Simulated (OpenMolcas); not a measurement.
**Run report: Cu²⁺ complex, multiconfigurational calculation**

System: Cu²⁺ with 4 ligands (O; tetrahedron, 1.95 Å), neutralised by 4 outer point charges of +1.5 e, whose field is part of the energies.
Method: state-averaged SS-CASPT2, IPEA shift 0.25, real shift 0.3 hartree, closed shells 3s 3p of the metal and the valence shells of the ligands correlated, active space 9 electrons in the shell 3d, basis ANO-RCC-VTZP on the metal and ANO-RCC-VDZP on the ligands, DKH2 scalar Hamiltonian, spin-orbit coupling by RASSI with atomic mean-field integrals (OpenMolcas).

## Key numbers

```tsv
quantity	value
outcome	converged
energy of the lowest spin-free term	−1956.60733 hartree
energy of the lowest spin-orbit level	−1956.61099 hartree
CASPT2 correlation energy	−1.6933 hartree
largest spread among components of a term	22.9 cm⁻¹
lowest reference weight	0.746
hardware	1 thread of Arm Neoverse V2, 24 GiB of memory available, shared host
wall time	20 s
peak memory	0.2 GiB
```

## Notes

To bear in mind: bare point charges leave oxide and sulfide ligands too diffuse, field too small; with a single d shell and no ligand orbitals active, the ligand field and the g values of a late 3d ion can be well off; distances are set from ionic radii, not optimised.

## Input file
```
&GATEWAY
Coord
5

Cu 0.0 0.0 0.0
O 1.125833 1.125833 1.125833
O 1.125833 -1.125833 -1.125833
O -1.125833 1.125833 -1.125833
O -1.125833 -1.125833 1.125833
Basis=Cu.ANO-RCC-VTZP,O.ANO-RCC-VDZP
Group=NoSym
NoMove
AngMom=0.0 0.0 0.0
AMFI
RICD
XField
4 Angstrom 0
2.511474 2.511474 2.511474 1.500000
2.511474 -2.511474 -2.511474 1.500000
-2.511474 2.511474 -2.511474 1.500000
-2.511474 -2.511474 2.511474 1.500000
&SEWARD
&RASSCF
FileOrb=start.orb
Symmetry=1
Spin=2
nActEl=9 0 0
Inactive=29
Ras2=5
CIRoot=5 5 1
SDav=5
CIMx=300
Iter=150 100
PrWF=0.3
OrbListing=Nothing
MaxOrb=0
LevShft=1.0
>>> COPY $Project.JobIph JOB001
&RASSI
NrOfJobIphs=1 5
1 2 3 4 5
IphNames
JOB001
EJob
SpinOrbit
DIPRint=1.0
SOCoupling=1000.0
Subsets=2
Property=9
'ANGMOM' 1 'ANGMOM' 2 'ANGMOM' 3 'MLTPL  1' 1 'MLTPL  1' 2 'MLTPL  1' 3
'AMFI' 1 'AMFI' 2 'AMFI' 3
SOProperty=3
'ANGMOM' 1 'ANGMOM' 2 'ANGMOM' 3
>>> COPY JOB001 $Project.JobIph
&CASPT2
Multistate=5 1 2 3 4 5
NoMult
Frozen=9
IPEA=0.25
Shift=0.3
MaxIter=60
WThr=0.0 0.3 0.05
PrWF=0.5
NoMix
```

The file start.orb holds starting orbitals from an earlier step. A driver script formed the levels outside the program, from RASSI's spin-orbit matrix and the CASPT2 energies (for multi-state variants, the effective Hamiltonian), averaged over the components of each term or state. The log and the time are those of the CASPT2 step.

Launched with:
```bash
OMP_NUM_THREADS=1 MOLCAS_MEM=2457 MOLCAS_PROJECT=a pymolcas a.inp > a.log  # once for each step of the input, in one work folder
```

## Output (extracts)
```
--- CASPT2 ---
Orbital specifications:
      -----------------------

      Symmetry species                           1
                                                 a
      Frozen orbitals                            9
      Inactive orbitals                         20
      Active orbitals                            5
      Secondary orbitals                        81
      Deleted orbitals                           0
      Number of basis functions                115
Type of calculation                        SS-CASPT2
      Fock operator                              state-specific
      IPEA shift                                 0.25
      Real shift                                 0.30
      Imaginary shift                            0.00
      The input orbitals will be transformed to quasi-canonical
Reference energy:       -1954.9140137470
      E2 (Non-variational):      -1.5913184408
      Shift correction:          -0.1020246184
      E2 (Variational):          -1.6933430593
      Total energy:           -1956.6073568062
      Residual norm:              0.0000001549
      Reference weight:           0.74622
      Contributions to the CASPT2 correlation energy
      Active & Virtual Only:         -0.3390065405
      One Inactive Excited:          -0.3372900207
      Two Inactive Excited:          -0.9150218796
Reference energy:       -1954.9140137469
      E2 (Non-variational):      -1.5912368732
      Shift correction:          -0.1020118417
      E2 (Variational):          -1.6932487148
      Total energy:           -1956.6072624617
      Residual norm:              0.0000001526
      Reference weight:           0.74625
      Contributions to the CASPT2 correlation energy
      Active & Virtual Only:         -0.3389969358
      One Inactive Excited:          -0.3372277783
      Two Inactive Excited:          -0.9150121590
::    CASPT2 Root  1     Total energy:  -1956.60735681
::    CASPT2 Root  2     Total energy:  -1956.60726246
::    CASPT2 Root  3     Total energy:  -1956.60736669
::    CASPT2 Root  4     Total energy:  -1956.59364162
::    CASPT2 Root  5     Total energy:  -1956.59363856
```

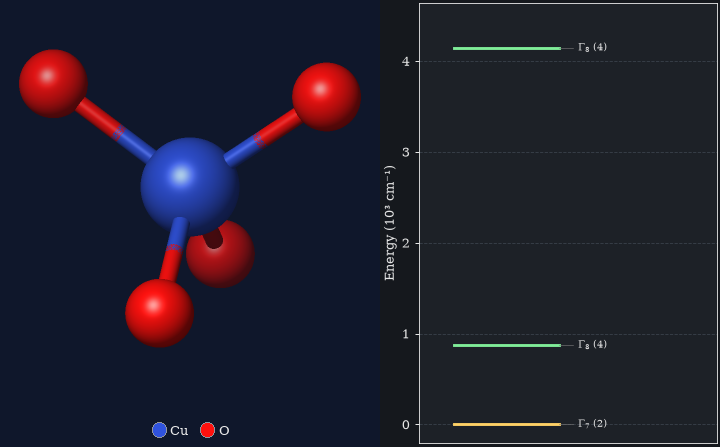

*Cu²⁺ (3d⁹) with 4 ligands, O²⁻, at 1.95 Å (arrangement: tetrahedron, Td), neutralised by outer point charges of +1.5 e, and its levels. Labels give the representation in O, Td, D4 or D3 as the site allows (double group for half-integer spin) where it could be assigned and, in brackets, the degeneracy; spin-free states, where drawn, share the zero of the spin-orbit levels.*

The ground level is Γ₇, a Kramers doublet, 100 % from states of spin multiplicity 2. Its principal g values are 1.91, 1.91 and 1.91, isotropic. The next level lies at 871 cm⁻¹ (Γ₈).
